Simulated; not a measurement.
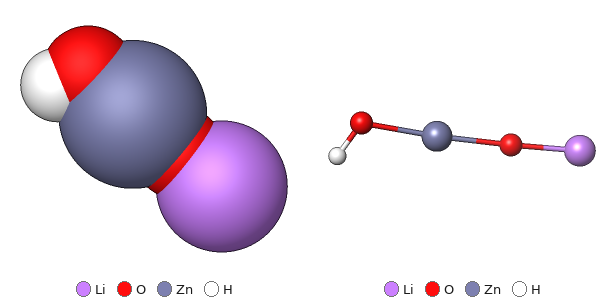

Both panels show the same species.

> Which formula does it have?

HLiO₂Zn, 5 atoms: 1 hydrogen, 1 lithium, 2 oxygen and 1 zinc.

> Give a SMILES string for it.

[Li][O][Zn][OH]

> How many bonds of each kind are drawn?

2 O–Zn, 1 Li–O, 1 O–H.

The parts below concern this one geometry. Atoms keep their numbers from picture to picture. Computed geometry: PBE0-D4/def2-TZVP optimisation. No frequency run is at hand to confirm it as a minimum.

Geometry

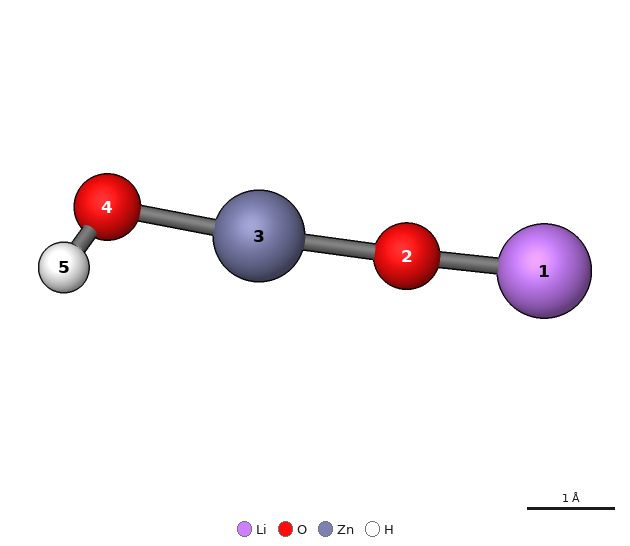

Numbered structure. No frequency run is at hand to confirm it as a minimum.

Give the bond lengths.

```csv
bond,length (Å)
Li1–O2,1.605
O2–Zn3,1.727
Zn3–O4,1.783
O4–H5,0.958
```

Electronic properties

No frequency run is at hand to confirm it as a minimum. Level of theory: RKS PBE0-D4/def2-TZVPP.

Predict the main results.

- HOMO energy (Kohn–Sham orbital): −6.29 eV
- LUMO energy (Kohn–Sham orbital): −1.05 eV
- HOMO–LUMO gap: 5.24 eV

Dipole moment

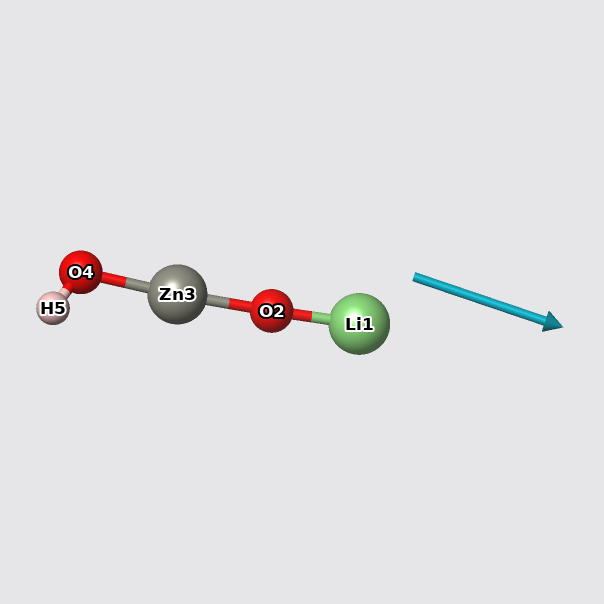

The arrow beside the molecule shows the direction of the dipole moment, from the negative to the positive end (its length means nothing). No frequency run is at hand to confirm it as a minimum. Level of theory: RKS PBE0-D4/def2-TZVP.

> How large is the dipole moment?

6.58 D; it points from the side of H5 to the side of Li1 (the outermost atoms at the two ends).

Charges

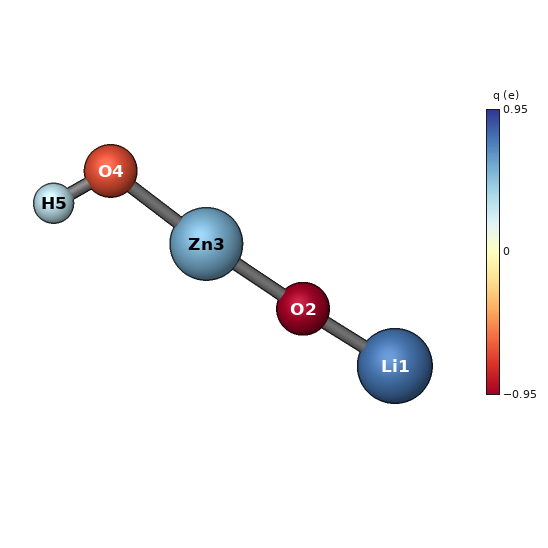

Atoms are coloured by their Mulliken charges. No frequency run is at hand to confirm it as a minimum. Method: RKS PBE0-D4/def2-TZVP.

List the Mulliken charges.

```csv
atom,value (e)
Li1,0.74
O2,−0.94
Zn3,0.55
O4,−0.66
H5,0.31
```

Mulliken values depend strongly on the basis set and can even reverse the polarity of a bond.

Wall times with 5 atoms in the input: PBE0-D4/def2-TZVPP, 2.3 s; PBE0-D4/def2-TZVP relaxation, 16 s. They ran on 2 threads of Arm Neoverse V2. Launch command: `dft run in.yaml --threads 2 --pin off --events-out ev --progress --plain --max-ram 4352MiB`. Each time covers all that its run computed. The hosts were shared, so the times are rough. The program was a development build.
